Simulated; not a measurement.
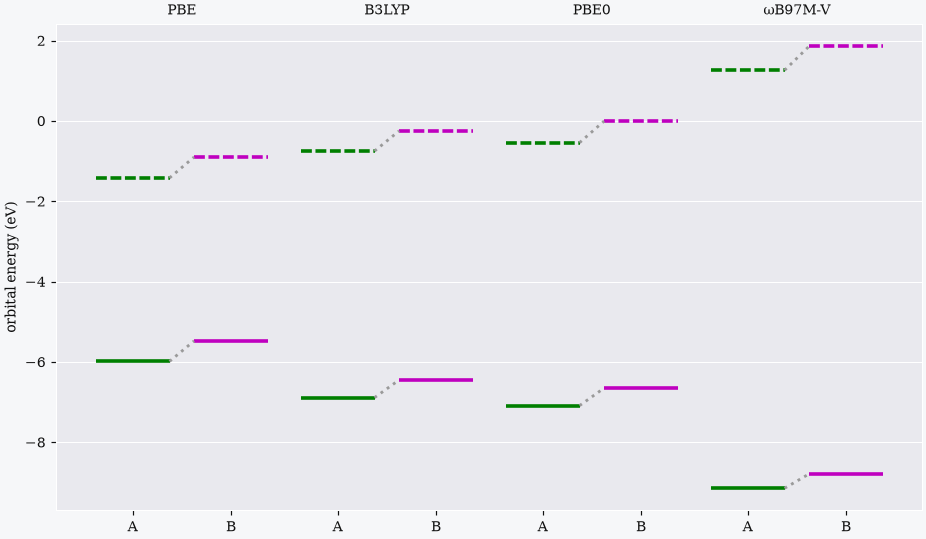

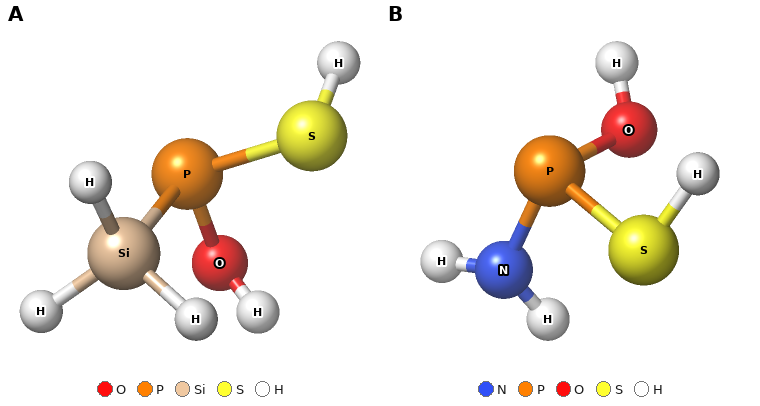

One change: A, SiPH₅SO (SMILES OP([SiH3])S, trivalent P–OH tautomer), becomes B, PNH₄SO (SMILES NP(O)S, trivalent P–OH tautomer). SiH₃ on P is replaced by NH₂. HOMO (solid) and LUMO (dashed) computed in def2-TZVPP at PBE0-D4/def2-TZVP geometries, both minima by their frequencies, gas phase. Empty levels above zero depend strongly on the basis.

Question: What does the change do to HOMO and LUMO?

Answer: PBE: the HOMO rises by 0.51 eV, the LUMO rises by 0.52 eV, and the separation goes from 4.57 to 4.58 eV. B3LYP: the HOMO rises by 0.44 eV, the LUMO rises by 0.50 eV, and the separation goes from 6.14 to 6.20 eV. PBE0: the HOMO rises by 0.44 eV, the LUMO rises by 0.54 eV, and the separation goes from 6.55 to 6.65 eV. ωB97M-V: the HOMO rises by 0.36 eV, the LUMO rises by 0.60 eV, and the separation goes from 10.41 to 10.65 eV.

Question: Do the functionals agree on the effect?

Answer: They agree on the direction for both levels; the HOMO shift lies between 0.36 and 0.51 eV and the LUMO shift between 0.50 and 0.60 eV, while the separations themselves differ by up to 6.1 eV between functionals.
